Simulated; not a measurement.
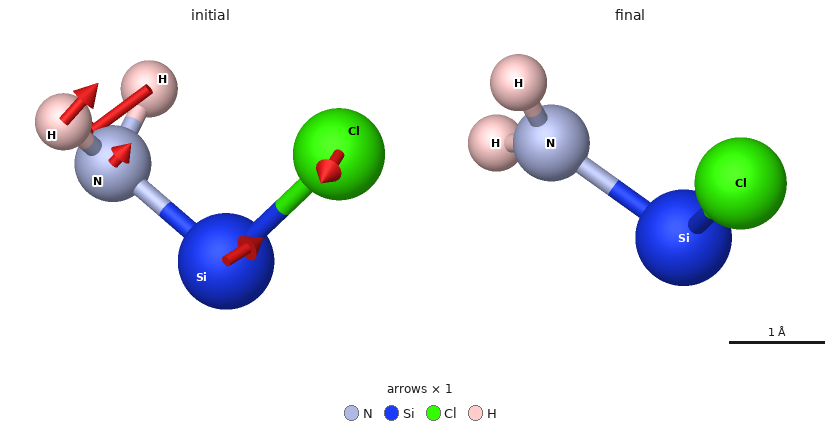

The structure of SiNH$_{2}$Cl before (left) and after (right) a relaxation, at one scale. The red arrows give the displacements, at their true length.

Style: ball-and-stick. Shown at a tilt.

The run was meant to prepare an end point of a later path (inversion) calculation, from a guessed geometry; whether the relaxed structure still is that end point isn't judged here.

Method: RKS r2SCAN-D4/6-31G* in the program.

The input:
```yaml
crystal:
  periodic: [false, false, false]
  atoms:
    - { symbol: "N", position_ang: [0.0248, 0.8338, -0.1203] }
    - { symbol: Si, position_ang: [0.4143, -0.2076, 1.1048] }
    - { symbol: Cl, position_ang: [0.0262, -2.079, 0.3588] }
    - { symbol: H, position_ang: [-0.9226, 0.7276, -0.3919] }
    - { symbol: H, position_ang: [0.5071, 0.6516, -0.9928] }
basis:
  gaussian: { orbitals: "6-31G*" }
hamiltonian:
  xc: r2scan
  dispersion: d4
relax:
  f_tol: 0.015
  max_steps: 40
output:
  orbitals: {}
```

Command:
```bash
dft run input.yaml --threads 1 --pin off --max-ram 2048MiB --backend cpu --events-out ev --progress --plain --runs-dir out
```

### Summarise the run.

H4 moves most after the best rigid fit: 0.99 Å. Largest moves by element: H 0.99 Å, Si 0.56 Å, Cl 0.55 Å, N 0.31 Å. Near-neighbour distances that change, for instance: Si2–Cl3 2.052 → 2.126 Å, N1–Si2 1.654 → 1.716 Å, N1–H4 0.991 → 1.015 Å. Among the angles between lasting bonds that change: Si2–N1–H5 114.3° → 126.5°, H4–N1–H5 101.5° → 112.6°, Si2–N1–H4 111.1° → 120.9°. Over 10 geometry steps the energy falls by 26.0 kcal/mol. The largest force component goes from 3.1 to 0.0068 eV/Å.

The r2SCAN-D4/6-31G* relaxation behind this (5 atoms in its input) took 11 s (wall time) on one thread of AMD EPYC 9R45 (Zen 5), with a peak memory of 0.15 GiB. The host was shared, and the program was a development build.
